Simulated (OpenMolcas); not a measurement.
**A workflow on singlet [BF2]+**

We compute the energy (HF/STO-3G), then the energy (FCI/STO-3G) of singlet [BF2]+. 

The results are computed with OpenMolcas 26.06.

### Step 1. Starting point

The species is [BF2]+ (3 atoms), typed as a singlet with charge +1. As SMILES of the parent species, `F[B]F`. The coordinates come from a PBE0-D4/def2-TZVP relaxation. That shape belongs to the parent species and isn't relaxed for this state.

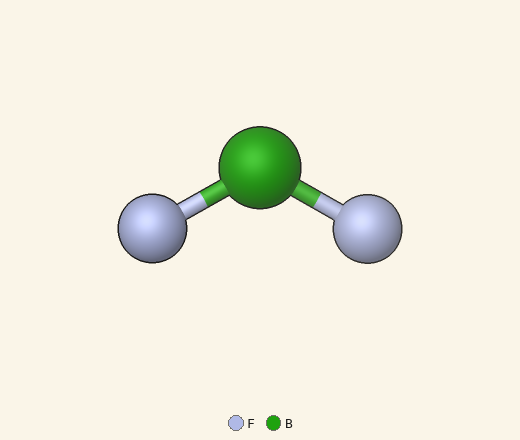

Viewed from a chosen angle; fluorine light blue, boron green.

### Step 2. A single-point energy at HF/STO-3G (run 1)

Input file mol.xyz:

```xyz
3

F      0.513100    -1.044300     0.160000
B      0.279000     0.240500     0.181300
F     -0.802900     0.738900    -0.354600
```

Input file step1.input:

```
&GATEWAY
BasLib
$CurrDir
Coord
mol.xyz
Basis
STO-3G
Group
NoSym
&SEWARD
&SCF
Charge
1
PrOrbitals
1 1
```

The basis set STO-3G is read from a file made from the Basis Set Exchange's data (not shown).

Launch:

```bash
$ export MOLCAS_MEM=1860
$ pymolcas step1.input > step1.log
```

Output (excerpt; [...] marks lines left out):

```text
--- Start Module: gateway ---
[...]
       Convergence after  14 Iterations
[...]
      Total electronic charge=   22.000000
      Total            charge=    1.000000
[...]
      Dipole Moment (debye):
      Origin of the operator (angstrom)=   -0.0497   -0.0644   -0.0347
                   X=  2.1202E+00               Y=  1.9666E+00               Z=  1.3935E+00           Total=  3.2101E+00
      Center of Charge (angstrom)
[...]
--- Stop Module: scf /rc=_RC_ALL_IS_WELL_ ---
[...]
```

It took 1 s on 1 thread of Intel Xeon 6975P-C (Granite Rapids), shared host; peak memory 0.37 GiB.

### Step 3. A single-point energy at FCI/STO-3G (run 2)

mol.xyz is that of step 2.

Input file step2.inp:

```
* BF2 full CI
>>> EXPORT MOLCAS_PRINT=2

&gateway
  baslib=$CurrDir
  coord=mol.xyz
  basis=STO-3G
  group=NoSym

&seward

&rasscf
  fileorb=$CurrDir/step1.ScfOrb
  spin=1
  nactel=16 0 0
  inactive=3
  ras2=12
  ciroot=3 3 1
  orblisting=Nothing
  cionly
```

The basis set STO-3G is read from a file made from the Basis Set Exchange's data (not shown).

Launch:

```bash
$ export MOLCAS_MEM=1860
$ pymolcas step2.inp > step2.log
```

Output (excerpt; [...] marks lines left out):

```text
--- Start Module: gateway ---
[...]
      printout of CI-coefficients larger than  0.05 for root  1
[... 1 line left out ...]
      conf/sym  111111111111     Coeff  Weight
[... 7 lines left out ...]
      energy=    -220.181735
[... 7 lines left out ...]
      printout of CI-coefficients larger than  0.05 for root  3
[... 1 line left out ...]
      conf/sym  111111111111     Coeff  Weight
[...]
      Natural orbitals and occupation numbers for root  2
[... 8 lines left out ...]
      *                                                    Final results                                                     *
[... 6 lines left out ...]
      RASSCF energy for state  3                   -220.16842094
[...]
::    RASSCF root number  1 Total energy:   -220.35902107
[...]
::    RASSCF root number  3 Total energy:   -220.16842094
[...]
      Total electronic charge=   22.000000
      Total            charge=    1.000000
[...]
      Dipole Moment (debye):
      Origin of the operator (angstrom)=   -0.0497   -0.0644   -0.0347
                   X=  1.7410E-01               Y=  1.6202E-01               Z=  1.1448E-01           Total=  2.6395E-01
      Center of Charge (angstrom)
[...]
--- Stop Module: rasscf /rc=_RC_ALL_IS_WELL_ ---
[...]
```

Wall time 22 s (1 thread of Intel Xeon 6975P-C (Granite Rapids), shared host); peak memory 0.37 GiB.

The roots found:

| excited state | energy (eV) |
| --- | --- |
| 1 | 4.824 |
| 2 | 5.186 |

### Step 4. What came out

| quantity | value |
| --- | --- |
| run 1, HF/STO-3G: total energy | -220.21382 Eh |
| run 1, HF/STO-3G: HOMO energy | -23.83 eV |
| run 1, HF/STO-3G: LUMO energy | -6.71 eV |
| run 1, HF/STO-3G: HOMO–LUMO gap | 17.12 eV |
| run 2, FCI/STO-3G: total energy | -220.35902 Eh |
| run 2, FCI/STO-3G: lowest excitation energy within this active space | 4.82 eV |

What this shows: Mulliken charges (run 1, HF/STO-3G) run from +0.01 on F1 to +0.99 on B2.
